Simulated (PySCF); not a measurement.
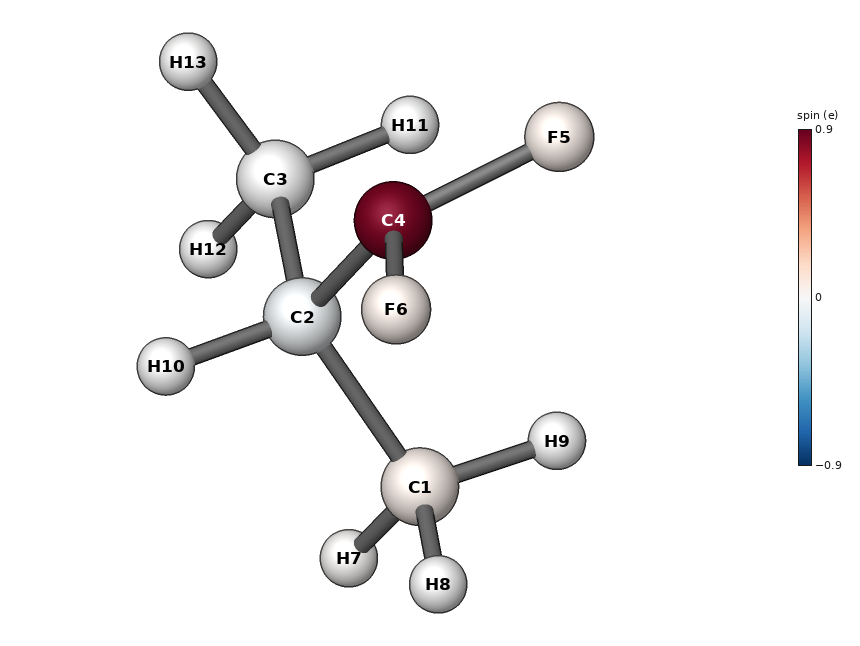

Atoms are coloured by their Mulliken spin populations. Charge 0, doublet. The geometry was computed by an optimisation with GFN2-xTB. No frequency run is at hand to confirm it as a minimum. Properties computed with UKS B3LYP, pcH-1 on C F H, non-relativistic (PySCF 2.14.0).

Give the Mulliken spin populations atom by atom.

| atom | value (e) |
| --- | --- |
| C1 | 0.06 |
| C2 | −0.03 |
| C3 | 0.00 |
| C4 | 0.86 |
| F5 | 0.06 |
| F6 | 0.06 |
| H7 | 0.01 |
| H8 | 0.00 |
| H9 | 0.00 |
| H10 | 0.00 |
| H11 | 0.00 |
| H12 | 0.00 |
| H13 | 0.00 |

Mulliken values depend strongly on the basis set.

Timing: the PySCF run behind this (13 atoms in its input) took 36 s (wall time) on one thread of Arm Neoverse V1, with a peak memory of 0.86 GiB. The host was shared, so the time is rough.
